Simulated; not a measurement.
## Transmission past a defect: (5,5) C nanotube, O in place of one C

What does the defect do to the conductance?

Program: an electronic-structure code. Level of theory: DFT PBE, plane waves, PAW; relaxation of a wire's period, in the first sound run; inputs show where later runs differ. Results are calculated unless marked as measured.

### 1. Set-up

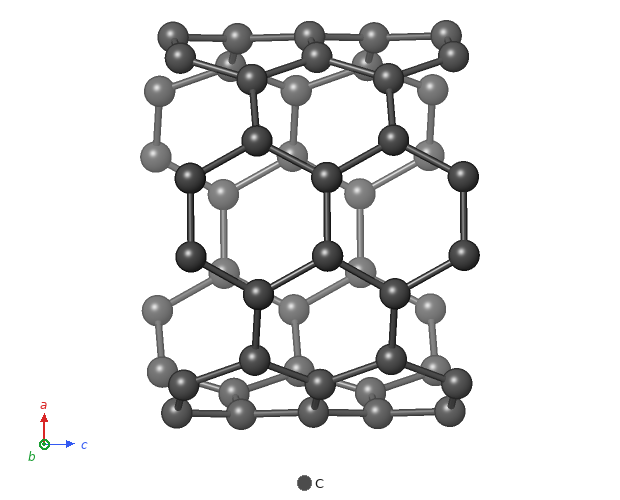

The cell as given, from the side, with the c axis across the page (carbon dark grey). 1×1×2 cells are drawn. Some periodic images of atoms are drawn too.

The cell holds 20 atoms: 20 C. Cell: a = 13.580 Å, b = 13.543 Å, c = 2.460 Å, α = 90.0°, β = 90.0°, γ = 90.0°. Vacuum lies along a and b. The structure's axis is c.

### 2. Relaxing the period

Band widths follow the bond lengths, so the wire is relaxed first. The atoms and the third cell vector are free; the box across stays fixed as vacuum. A Fermi-Dirac smearing is set since the result may be a metal. The pressure printed is a third of the stress's trace over the whole box, vacuum included; only the stress along the axis is relaxed.

The input, input.yaml:

```yaml
crystal:
  lattice:
    - [13.58, 0.0, 0.0]
    - [0.0, 13.543, 0.0]
    - [0.0, 0.0, 2.4595121467]
  atoms:
    - { symbol: C, position: [0.728050048, 0.601806605, 0.0] }
    - { symbol: C, position: [0.749631854, 0.499994795, 0.0] }
    - { symbol: C, position: [0.250368189, 0.499994795, 0.5] }
    - { symbol: C, position: [0.271949994, 0.398182986, 0.5] }
    - { symbol: C, position: [0.332963722, 0.686014228, 0.5] }
    - { symbol: C, position: [0.422859543, 0.738057401, 0.5] }
    - { symbol: C, position: [0.422859543, 0.26193219, 0.5] }
    - { symbol: C, position: [0.526093653, 0.251052204, 0.5] }
    - { symbol: C, position: [0.624815938, 0.716772937, 0.5] }
    - { symbol: C, position: [0.701956416, 0.647125577, 0.5] }
    - { symbol: C, position: [0.701956416, 0.352864014, 0.5] }
    - { symbol: C, position: [0.744176799, 0.447951622, 0.5] }
    - { symbol: C, position: [0.255823243, 0.552037968, 0.0] }
    - { symbol: C, position: [0.298043626, 0.647125577, 0.0] }
    - { symbol: C, position: [0.298043626, 0.352864014, 0.0] }
    - { symbol: C, position: [0.375184105, 0.283216654, 0.0] }
    - { symbol: C, position: [0.473906389, 0.748937386, 0.0] }
    - { symbol: C, position: [0.5771405, 0.738057401, 0.0] }
    - { symbol: C, position: [0.5771405, 0.26193219, 0.0] }
    - { symbol: C, position: [0.667036321, 0.313975363, 0.0] }
kpoints:
  mp_grid: { grid: [1, 1, 33] }
scf:
  occupations: { method: fermi_dirac, width: 0.05 }
hamiltonian:
  xc: pbe
relax:
  cell: { fix: [a, b, alpha, beta, gamma] }
  max_steps: 60
```

On the command line:

```sh
> dft run input.yaml --threads 16 --pin off --max-ram 61440MiB --backend cuda --events-out ev --progress --plain --runs-dir out
```

Numbers of over 12 decimals in the logs are rounded to 6 here.

Output:

```text
Engine: dft, aarch64-unknown-linux-gnu
Pseudopotentials: kind: paw
Pseudopotential: C, paw, valence charge 4, recommended cutoff 420 eV (normal), C.paw
Functional definition: PBE
  parameter kappa = 0.804
  parameter beta = 0.066725
  exchange = pbe_x(kappa = kappa, mu = beta*pi^2/3)
  correlation = pbe_c(beta = beta)
concurrent solve slots: 9 of 16 are kept, ahead of what memory takes: no pass of the eigensolver takes more rounds on 9
[...]
Crystal: 20 atoms, lattice volume = 452.339 Å³
Basis set: ecut = 420 eV, 8765 PW (Γ), exchange–correlation on 192×192×36 points (8 copies of the dense FFT grid, shifted against one another)
Bands: 60, of which v1, the nominal top of the filled ones, is band 40 counted from 1 (39 counted from 0)
Symmetry: 4 space group operations
Space group: P21/m (ITA 11), of the structure as read, at distance tolerance 7.7e-5 Å
k-points: 17 of 33
Non-local potential: C, projectors of the file, l = 0: 2, l = 1: 2, l = 2: 1
PAW form: soft (Blöchl's): semilocal exchange-correlation on the pseudo side does not see the compensation charge
PAW one-centre angular grid: C, 110 points (default); XC on 64 Gauss nodes
Initial density: superposition of atomic densities (neutral atoms: chi_scale 0, normalization atom), corrected by the library's trained network
Initial wavefunctions: pseudopotential atomic-orbital guess
[...]
Functional: x = pbe(κ = 0.804, μ = 0.219515), c = pbe(β = 0.066725)
SCF iter   1: F=—  HF=-5015.298821 eV  |F-HF|=—  |Δ(HF+E_count)|=         —  Δρ=3.07e-3  dr2=4.28e-2  ethr=1.77e-3  ⟨swp⟩=14.1  Hψ=7363  notcnv=0  defer=86
preconditioner: auto → Resta (q_TF=auto, 2.044 Å⁻¹)  ε∞=2.2  [insulator: Δε(μ)=0.226 eV  Ē_g=14.345 eV  σ=0.050 eV  W_gap=0.81  n_scr=60 (ndim 8)  ℏωp=15.6 eV  f_vac=0.581  D(μ)=0.43/eV (n_scr^D=0)  ε∞_Penn≈2.2  vacuum switching on, ρ_ref=1.5e-2 e/Å³]
SCF iter   2: F=—  HF=-5015.306347 eV  |F-HF|=—  |Δ(HF+E_count)|=   7.53e-3  Δρ=1.54e-3  dr2=8.01e-3  ethr=5.35e-5  ⟨swp⟩=2.2  Hψ=1560  notcnv=0  defer=196
[...]
SCF iter   8: F=-5015.311254 eV  HF=-5015.311254 eV  |F-HF|=1.79e-9  |Δ(HF+E_count)|=   3.49e-8  Δρ=9.78e-7  dr2=6.03e-9  ethr=1.25e-10  ⟨swp⟩=3.0  Hψ=3322  notcnv=0
SCF 1 converged in 8 iterations: F = -5015.311254 eV  dr2 = 6.03e-9
  greatest PAW one-centre occupation: 0.675 electrons in one spin orbital (limit 2), on the C atom at site 14 (counted from 0), in its partial waves of l = 0
relax step   1: F+E_penalty+E_count = -5015.31125394 eV  Δ(F+E_penalty+E_count) = +0.000e0 eV  max|allowed force component| = 2.707e-1 eV/Å  Δτ_max = 0.0000 Å  P = +2.679 GPa  Ω = 452.339 Å³  fix = [a, b, alpha, beta, gamma]  reactions: a +3.039, b +3.037 GPa; gamma -0.002 GPa/rad  (8 SCF iters, dr2 threshold 1.00e-7 eV, accepted)
concurrent solve slots: 9 of 16 are kept, ahead of what memory takes: no pass of the eigensolver takes more rounds on 9
[...]
Crystal: 20 atoms, lattice volume = 452.683 Å³
Basis set: ecut = 420 eV, 8773 PW (Γ), exchange–correlation on 192×192×36 points (8 copies of the dense FFT grid, shifted against one another)
[...]
iter 1 solved again at ethr=3.55e-4 eV; its pass at ethr=3.10e-3 eV (dr2=2.84e-1 eV) is discarded
SCF iter   1: F=—  HF=-5015.506075 eV  |F-HF|=—  |Δ(HF+E_count)|=         —  Δρ=8.42e-3  dr2=2.77e-1  ethr=3.55e-4  ⟨swp⟩=6.3  Hψ=4232  notcnv=0  defer=7
preconditioner: auto → Resta (q_TF=auto, 2.044 Å⁻¹)  ε∞=2.2  [insulator: Δε(μ)=0.318 eV  Ē_g=14.146 eV  σ=0.050 eV  W_gap=0.92  n_scr=60 (ndim 8)  ℏωp=15.6 eV  f_vac=0.577  D(μ)=0.23/eV (n_scr^D=0)  ε∞_Penn≈2.2  vacuum switching on, ρ_ref=1.5e-2 e/Å³]
SCF iter   2: F=—  HF=-5015.429121 eV  |F-HF|=—  |Δ(HF+E_count)|=   7.70e-2  Δρ=3.17e-3  dr2=1.99e-2  ethr=3.46e-4  ⟨swp⟩=3.4  Hψ=1953  notcnv=0  defer=62
[...]
SCF iter   6: F=-5015.424661 eV  HF=-5015.424662 eV  |F-HF|=3.88e-7  |Δ(HF+E_count)|=   1.81e-5  Δρ=6.76e-6  dr2=4.85e-7  ethr=2.50e-9  ⟨swp⟩=3.9  Hψ=3850  notcnv=0
SCF 2 converged in 6 iterations: F = -5015.424661 eV  dr2 = 4.85e-7
  greatest PAW one-centre occupation: 0.672 electrons in one spin orbital (limit 2), on the C atom at site 14 (counted from 0), in its partial waves of l = 0
relax step   2: F+E_penalty+E_count = -5015.42466147 eV  Δ(F+E_penalty+E_count) = -1.134e-1 eV  max|allowed force component| = 1.230e-1 eV/Å  Δτ_max = 0.0357 Å  P = +0.840 GPa  Ω = 452.683 Å³  energy of the carried Pulay correction = -4.558e-4 eV  fix = [a, b, alpha, beta, gamma]  reactions: a +0.821, b +0.818 GPa; gamma -0.002 GPa/rad  (6 SCF iters, dr2 threshold 2.00e-6 eV, accepted)
[...]
relax step   3: F+E_penalty+E_count = -5015.43464872 eV  Δ(F+E_penalty+E_count) = -9.987e-3 eV  max|allowed force component| = 4.734e-2 eV/Å  Δτ_max = 0.0120 Å  P = +0.025 GPa  Ω = 453.447 Å³  energy of the carried Pulay correction = -1.467e-3 eV  fix = [a, b, alpha, beta, gamma]  reactions: a +0.037, b +0.035 GPa; gamma -0.002 GPa/rad  (6 SCF iters, dr2 threshold 1.94e-6 eV, accepted)
[...]
relax step   4: F+E_penalty+E_count = -5015.43483111 eV  Δ(F+E_penalty+E_count) = -1.824e-4 eV  max|allowed force component| = 1.452e-3 eV/Å  Δτ_max = 0.0012 Å  P = -0.008 GPa  Ω = 453.483 Å³  energy of the carried Pulay correction = -1.514e-3 eV  fix = [a, b, alpha, beta, gamma]  reactions: a -0.010, b -0.014 GPa; gamma -0.001 GPa/rad  (5 SCF iters, dr2 threshold 1.40e-7 eV, accepted)
[...]
relax step   5: F+E_penalty+E_count = -5015.43628698 eV  Δ(F+E_penalty+E_count) = -1.456e-3 eV  max|allowed force component| = 1.559e-3 eV/Å  Δτ_max = 0.0000 Å  P = -0.002 GPa  Ω = 453.483 Å³  fix = [a, b, alpha, beta, gamma]  reactions: a +0.001, b -0.003 GPa; gamma -0.001 GPa/rad  stress off target by 4.36e-3 GPa on what of the cell is left free  SCF on the basis re-selected at this cell (its energy is not comparable with the rows above)  (5 SCF iters)
[...]
atom  20  C     -0.00081881    -0.00107539     0.00000000
  max |Σ_I F_I| component: 3.25e-19 eV/Å
--- Stress (GPa, compression-positive) ---
        0.001174       0.000995      -0.000000
        0.000995      -0.002947       0.000000
       -0.000000       0.000000      -0.004359
  P = ⅓ Tr σ = -0.0020 GPa (-0.020 kbar)
--- Band table (eV; the first three rows and the last of 17) ---
  k-point 0: bands = [... 36 lower, -3.0022, -2.9974, -2.9284, -1.8134, 1.6576, 2.9945, 3.0149, 3.0926, ... 16 higher]
  k-point 1: bands = [... 36 lower, -2.9961, -2.9848, -2.9800, -1.7946, 1.6557, 2.9928, 3.0130, 3.1138, ... 16 higher]
  k-point 2: bands = [... 36 lower, -3.1817, -2.9325, -2.9277, -1.7384, 1.6481, 2.9847, 3.0040, 3.1786, ... 16 higher]
  k-point 16: bands = [... 36 lower, -2.3788, -2.3781, -2.1638, -2.1634, 1.4285, 1.4291, 1.6140, 1.6146, ... 16 higher]
--- Relaxed structure (4 steps of the walk, 4 accepted, 1 SCFs on fresh bases) ---
  F+E_penalty+E_count = -5015.43628698 eV   max|allowed force component| = 1.559e-3 eV/Å   (the final SCF, on the basis selected at the relaxed cell)
  cell:  # Å, volume = 453.4827 Å³
    - [13.58, 0, 0]
    - [0, 13.543, 0]
    - [0, 0, 2.465733]
  atoms:
    - { symbol: C, position: [0.731234, 0.603272, 0] }
    - { symbol: C, position: [0.753049, 0.500075, 0] }
    - { symbol: C, position: [0.246951, 0.499925, 0.500000] }
    - { symbol: C, position: [0.268766, 0.396728, 0.500000] }
    - { symbol: C, position: [0.330723, 0.688588, 0.500000] }
    - { symbol: C, position: [0.421793, 0.741394, 0.500000] }
    - { symbol: C, position: [0.421773, 0.258508, 0.500000] }
    - { symbol: C, position: [0.526406, 0.247529, 0.500000] }
    - { symbol: C, position: [0.626614, 0.719891, 0.500000] }
    - { symbol: C, position: [0.704773, 0.649280, 0.500000] }
    - { symbol: C, position: [0.704703, 0.350893, 0.500000] }
    - { symbol: C, position: [0.747495, 0.447259, 0.500000] }
    - { symbol: C, position: [0.252505, 0.552741, 0.0] }
    - { symbol: C, position: [0.295297, 0.649107, 0.0] }
    - { symbol: C, position: [0.295227, 0.350720, 0] }
    - { symbol: C, position: [0.373386, 0.280109, 0.0] }
    - { symbol: C, position: [0.473594, 0.752471, 0.0] }
    - { symbol: C, position: [0.578227, 0.741492, 0.0] }
    - { symbol: C, position: [0.578207, 0.258606, 0] }
    - { symbol: C, position: [0.669277, 0.311412, 0.0] }
```

It took 3.1 s on 1 × NVIDIA GB200 with 16 threads of Arm Neoverse V2, shared host; peak memory 1.2 GiB; 11 s of CPU time.

The steps of the relaxation:

```csv
step,energy less that of the first step (eV),largest force component (eV/Å),pressure (GPa),volume (Å³)
1,0.0000,0.2707,2.68,452.34
2,-0.1134,0.1230,0.84,452.68
3,-0.1234,0.0473,0.02,453.45
4,-0.1236,0.0015,-0.01,453.48
5,-0.1250,0.0016,0.00,453.48
```

The log counts 1 steps on a newly chosen plane-wave basis, not all of them marked here; energy and pressure can jump at such steps.

Forces are held to the 4 operations that the run works with; a distortion that breaks them can't arise in this run.

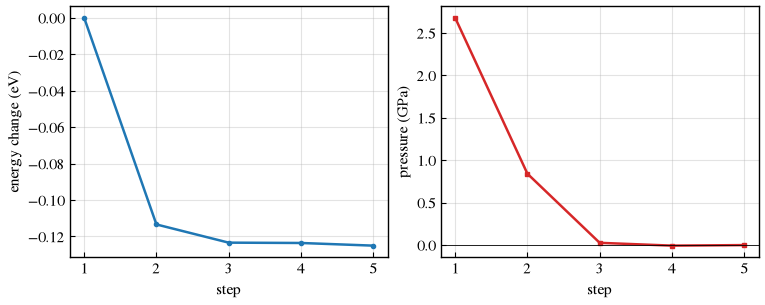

Energy and pressure along the relaxation.

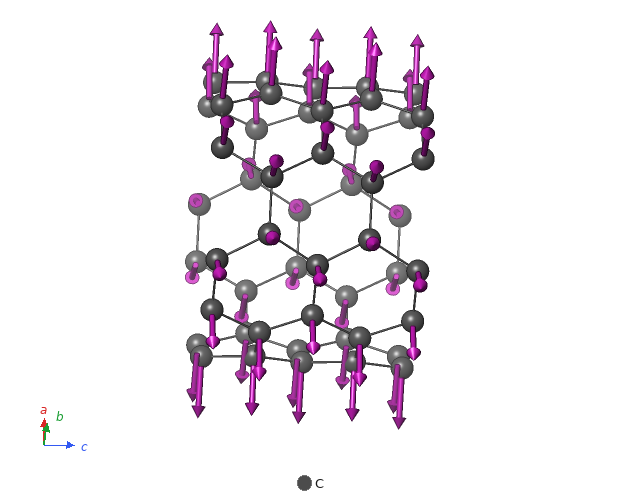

Displacements in the relaxation, exaggerated, measured against the changing cell; the longest in the cell stands for 0.05 Å. 1×1×2 cells are drawn. Some periodic images of atoms are drawn too.

```csv
cell as run,before,after,change
c (Å),2.460,2.466,+0.3 %
```

The atoms that moved most (Å, along periodic axes as changes of fractional coordinates times the final cell, across vacuum about the mean position):

```csv
atom,dx,dy,dz,length
C7,-0.015,-0.046,0.000,0.049
C18,0.015,0.046,0.000,0.049
C16,-0.024,-0.042,0.000,0.049
C9,0.024,0.042,0.000,0.049
C10,0.038,0.029,0.000,0.048
C15,-0.038,-0.029,0.000,0.048
C17,-0.004,0.048,0.000,0.048
C8,0.004,-0.048,0.000,0.048
```

Numbers from this step:

```
energy at zero smearing    : -5015.4351 eV
cell length along the wire : 2.466 Å
```

The cell's length comes to 2.466 Å with spin left out.

### 3. The wire at its relaxed period

This step: DFT PBE, plane waves, PAW; channels and complex bands of a perfect wire.

At the relaxed period the Bloch states of the perfect wire are found at each energy: those that move forward count the open channels, and those that decay describe how a disturbance dies away inside the wire itself. An energy step of 0.035 eV is under the 0.039 eV that the program asks for its thermal average at 300 K.

The input, input.yaml:

```yaml
crystal:
  lattice:
    - [13.58, 0.0, 0.0]
    - [0.0, 13.543, 0.0]
    - [0.0, 0.0, 2.4657333917]
  atoms:
    - { symbol: C, position: [0.731233563, 0.603272238, 0.0] }
    - { symbol: C, position: [0.75304852, 0.500075402, 0.0] }
    - { symbol: C, position: [0.24695148, 0.499924598, 0.5] }
    - { symbol: C, position: [0.268766437, 0.396727762, 0.5] }
    - { symbol: C, position: [0.330722799, 0.688588109, 0.5] }
    - { symbol: C, position: [0.421793399, 0.741394448, 0.5] }
    - { symbol: C, position: [0.421772649, 0.258507556, 0.5] }
    - { symbol: C, position: [0.526405849, 0.247529145, 0.5] }
    - { symbol: C, position: [0.626614264, 0.71989074, 0.5] }
    - { symbol: C, position: [0.704773123, 0.649279871, 0.5] }
    - { symbol: C, position: [0.704702633, 0.350892778, 0.5] }
    - { symbol: C, position: [0.747494885, 0.447258868, 0.5] }
    - { symbol: C, position: [0.252505115, 0.552741132, 0.0] }
    - { symbol: C, position: [0.295297367, 0.649107222, 0.0] }
    - { symbol: C, position: [0.295226877, 0.350720129, 0.0] }
    - { symbol: C, position: [0.373385736, 0.28010926, 0.0] }
    - { symbol: C, position: [0.473594151, 0.752470855, 0.0] }
    - { symbol: C, position: [0.578227351, 0.741492444, 0.0] }
    - { symbol: C, position: [0.578206601, 0.258605552, 0.0] }
    - { symbol: C, position: [0.669277201, 0.311411891, 0.0] }
kpoints:
  mp_grid: { grid: [1, 1, 33] }
scf:
  occupations: { method: fermi_dirac, width: 0.05 }
hamiltonian:
  xc: pbe
output:
  transmission:
    e_range: [-1.5, 1.5]
    de: 0.035
    kmesh: [1, 1]
    reduced_basis: true
    leads: [[0, 0]]
```

Output:

```text
[...]
device memory: the entry about to start is reckoned to put 10.5 GiB on a device that reports 182.5 GiB free
GPU FFT provider: cuFFT
GPU libraries: cuBLAS 13.8.1, cuFFT 12.4.0, cuSOLVER 12.3.2
GPU matrix products: emulated (plane waves: as basis.precision tells), large ones in fixed point in workspaces of 1.00 GiB
Crystal: 20 atoms, lattice volume = 453.483 Å³
Basis set: ecut = 420 eV, 8797 PW (Γ)
Bands: 60, of which v1, the nominal top of the filled ones, is band 40 counted from 1 (39 counted from 0)
Symmetry: 4 space group operations
[...]
k-points: 17 of 33
[...]
GPU buffer pool allocated for 165888 grid points (all kernels)
GPU transforms: local potential and band sums: pruned to the plane-wave sphere, on 90×90×18
[...]
SCF iter   1: F=—  HF=-5015.427797 eV  |F-HF|=—  |Δ(HF+E_count)|=         —  Δρ=2.83e-3  dr2=4.56e-2  ethr=1.77e-3  ⟨swp⟩=13.8  Hψ=7199  notcnv=0  defer=91
[...]
SCF iter   8: F=-5015.436228 eV  HF=-5015.436228 eV  |F-HF|=3.71e-9  |Δ(HF+E_count)|=   3.21e-8  Δρ=8.55e-7  dr2=6.74e-9  ethr=1.25e-10  ⟨swp⟩=2.6  Hψ=2940  notcnv=0
SCF 1 converged in 8 iterations: F = -5015.436228 eV  dr2 = 6.74e-9
[...]
transmission: 4 of 4 steps passed
SCF converged after 8 iterations
Free energy (F): -5015.436228 eV
[...]
Internal energy: -5015.433795 eV  (E = F + TS)
E sigma→0 (E₀):  -5015.435011 eV
Entropy (-TS):   -0.002433 eV (-0.122 meV/atom)
Fermi energy:    0.196684 eV
[...]
--- Band table (eV; the first three rows and the last of 17) ---
  k-point 0: bands = [... 36 lower, -3.0023, -2.9975, -2.9284, -1.8134, 1.6575, 2.9942, 3.0148, 3.0900, ... 16 higher]
  k-point 1: bands = [... 36 lower, -2.9961, -2.9848, -2.9800, -1.7947, 1.6557, 2.9925, 3.0129, 3.1112, ... 16 higher]
  k-point 2: bands = [... 36 lower, -3.1817, -2.9326, -2.9277, -1.7384, 1.6480, 2.9845, 3.0039, 3.1759, ... 16 higher]
  k-point 16: bands = [... 36 lower, -2.3788, -2.3781, -2.1639, -2.1634, 1.4285, 1.4291, 1.6140, 1.6146, ... 16 higher]
--- Transmission ---
  basis      : 1609 plane waves across, 4 finite elements along
  points     : 1, standing for a mesh of 1 x 1
  on the GPU : 1 of these points
  filling    : by the input's occupations and mesh, since the crystals that have channels conduct as metals do. If one of these is a semiconductor, that mesh has misplaced its level
  energies   : 86 from -1.500000 to 1.475000 eV about the Fermi level, 0.035000 eV apart; the leads are filled to 0.000000 eV, and channels, transmission and decay are at 0.005000 eV
  crystal 0  : C20, at the sites [0, 0], period 2.4657 Å: whole cells are its period
    offset         : up to 0.0000 Å between an atom of the period and one for which it stands
    filled         : 2.0 meV over the level at which it is neutral
    channels       : 2.000000e0 a spin
    conductance    : 8.4181e13 S/m² at 300 K; may be off by some 0.1 % by where its bands' edges are placed, 0.0 % from the distance to neutral
```

It took 3.2 min on 1 × NVIDIA GB200 with 16 threads; peak memory 20 GiB; 24 min of CPU time.

In the SCF lines HF is the Harris–Foulkes energy and dr2 the Hartree energy of the density residual, in eV; the loop may stop once dr2 is under the threshold and the program's other checks hold. Hψ counts applications of the Hamiltonian.

This step gave:

* energy at zero smearing: -5015.4350 eV
* channels of the lower lead: 2
* conductance of the lead as this run defines it: 1.998 G₀
* band gap on the path through both edges: 0 eV

Open channels of the lead, one spin against energy, zero at the Fermi level:

```csv
energy (eV),"open channels of the lead, one spin"
-1.395,2
-1.185,2
-1.010,2
-0.800,2
-0.590,2
-0.415,2
-0.205,2
0.005,2
0.215,2
0.390,2
0.600,2
0.810,2
0.985,2
1.195,6
1.405,10
```

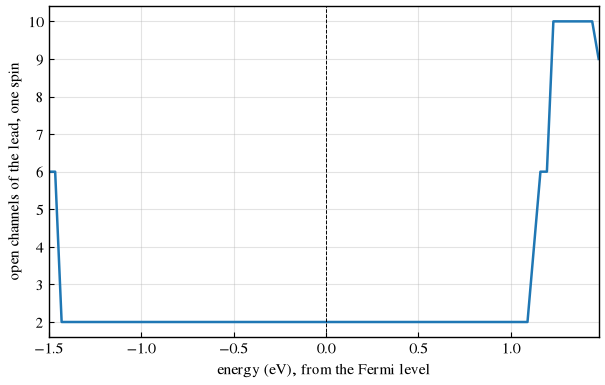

Open channels of the lead, one spin against energy.

The slowest values at each energy, most degenerate partners merged, listed up to 1.5 1/Å. Table of Im kz of the slowest decaying states by energy, zero at the Fermi level:

```csv
energy (eV),decay 1 (Å⁻¹),decay 2 (Å⁻¹),decay 3 (Å⁻¹),decay 4 (Å⁻¹)
-1.5000,0.213,0.213,0.340,0.375
-1.2550,0.114,0.115,0.231,0.231
-1.0100,0.160,0.160,0.242,0.242
-0.7650,0.185,0.185,0.247,0.247
-0.4850,0.201,0.201,0.247,0.247
-0.2400,0.205,0.206,0.242,0.242
0.0050,0.203,0.203,0.232,0.232
0.2500,0.194,0.194,0.217,0.217
0.4950,0.175,0.176,0.195,0.195
0.7400,0.146,0.146,0.163,0.163
0.9850,0.0929,0.0935,0.115,0.115
1.2650,0.389,0.450,0.450,0.456
```

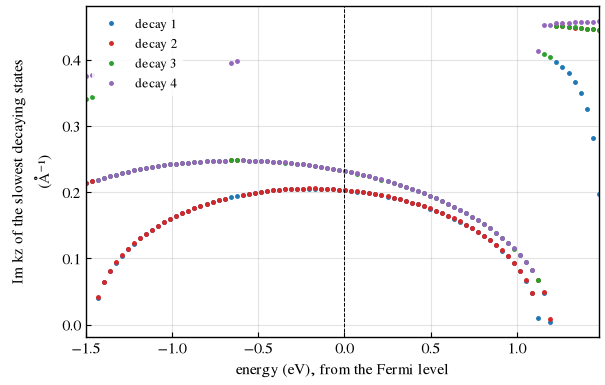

Im kz of the slowest decaying states, plotted against energy.

By hand: the program gives 8.4181 × 10^13 S/m² over the cell's cross-section of 183.91 Å² = 1.839 × 10^-18 m², so one cell conducts 1.548 × 10^-4 S. Divided by G0 = 2e²/h = 7.748 × 10^-5 S this is 2.00 G0, a resistance of 6.46 kΩ.

At the computed energy nearest the Fermi level there are 2 channels a spin, and the thermal average gives 2.00 G₀.

(Part 1 of 3 ends here.)

[Logs are printed without paths, hosts, clocks, repeated set-up lines and the standing remarks that a program may print on its own settings, such as how far it seeks lower states.]

[Hosts, paths, dates, database ids (printed as entryN), source tags and the programs' standing remarks are cut or masked in the printed files.]
